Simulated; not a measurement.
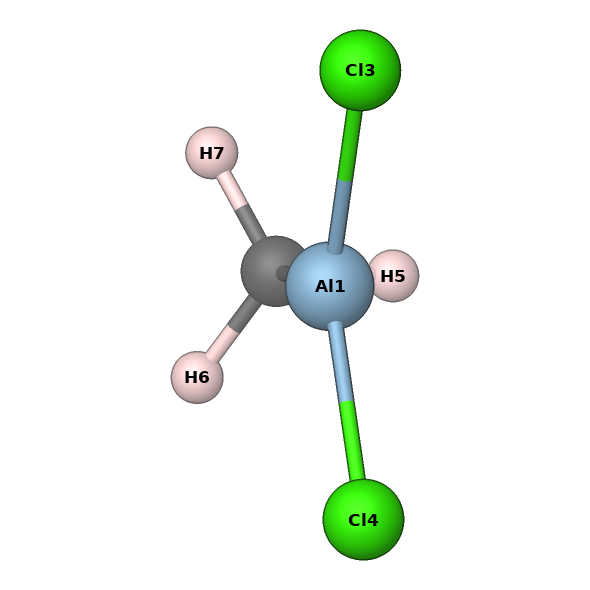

C2 lies behind Al1. The molecule seen a little off the Al1–C2 bond, Al1 in front. Depth is shown by fading: the farther an atom, the more it takes the colour of the background. The geometry was computed by an optimisation with PBE0-D4/def2-TZVP.

### What is the torsion angle Cl3–Al1–C2–H5? The sign is positive where the front bond must turn clockwise to cover the back bond.

94°, about perpendicular.

Timing: the PBE0-D4/def2-TZVP relaxation behind this (7 atoms in its input) took 19 s of wall time on 8 threads of Intel Xeon at 2.5 GHz. The host was shared, so the time is rough. The program was a development build.
